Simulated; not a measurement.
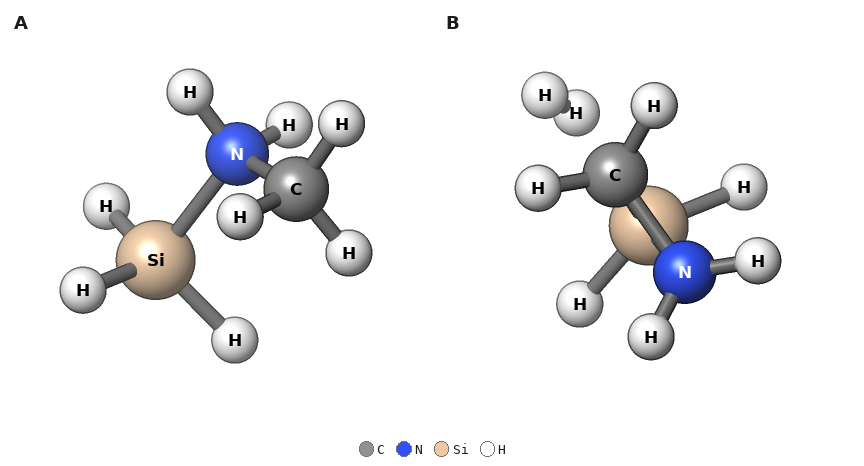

2 stationary structures of one formula. Charge +1, singlet. Geometries: PBE0-D4/def2-TZVP. Electronic energies: RHF-CCSD(T) (frozen core)/def2-TZVPP, without zero-point energy. No frequency run is at hand to confirm each as a minimum. Each is one conformer, not always the lowest.

**Rank them by energy, lowest first.**

A is lowest; B lies 173.2 kJ/mol above it.

Give E(B) − E(A) in kJ/mol at these levels too: RHF-CCSD(T) (frozen core)/def2-TZVPP; PBE0-D4/def2-TZVP; B3LYP-D4/def2-TZVPP; PBE-D4/def2-TZVPP; ωB97M-V/def2-TZVPP; PBE0-D4/def2-TZVPP; r2SCAN-D4/def2-TZVPP.

```csv
level,E(B) − E(A) (kJ/mol)
RHF-CCSD(T) (frozen core)/def2-TZVPP,+173.2
PBE0-D4/def2-TZVP,+164.1
B3LYP-D4/def2-TZVPP,+168.0
PBE-D4/def2-TZVPP,+152.4
ωB97M-V/def2-TZVPP,+162.2
PBE0-D4/def2-TZVPP,+164.0
r2SCAN-D4/def2-TZVPP,+161.6
```

Time and hardware: 14 timed runs behind this (inputs of 11 atoms) took 2.7 to 52 s of wall time each (median 7 s), on 2 threads of Intel Xeon. The hosts were shared with other jobs. The program was a development build.
